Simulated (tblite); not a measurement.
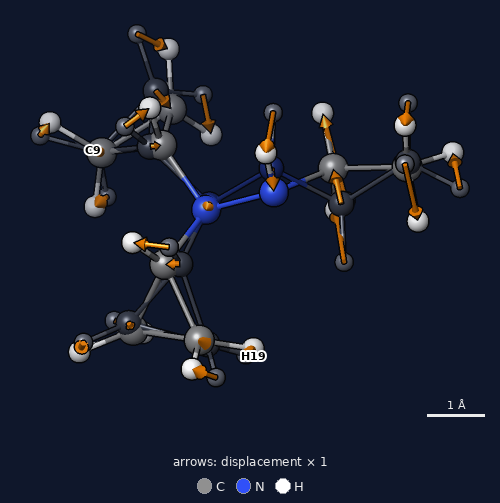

This is a relaxation of C8H16N2. The starting structure is drawn faded, the final one solid; orange arrows show the displacements, at their true length. The two geometries are superimposed by the best rigid fit.

The picture is a ball-and-stick view, seen at a tilt.

The calculation used GFN2-xTB geometry optimisation, gas phase in tblite 0.8.0. 

**Which element moves most?**

Hydrogen: up to 1.71 Å, against 0.71 Å for carbon.

**What happened in the run?**

The energy falls by 6.85 kcal/mol in 228 geometry steps. An H atom moves most after the best rigid fit: 1.71 Å. By element the largest moves are H 1.71 Å, C 0.71 Å, N 0.45 Å. Near-neighbour distances that change, for instance: C–N 1.490 → 1.437 Å, N–N 1.465 → 1.416 Å, C–N 1.473 → 1.450 Å, C–C 1.517 → 1.496 Å. Bond angles that change, for instance: N–N–C 106.8° → 113.8°, C–N–N 107.5° → 113.3°, N–C–H 111.0° → 106.7°. Groups turn about N–N by about 65°, C–N by about 25°.
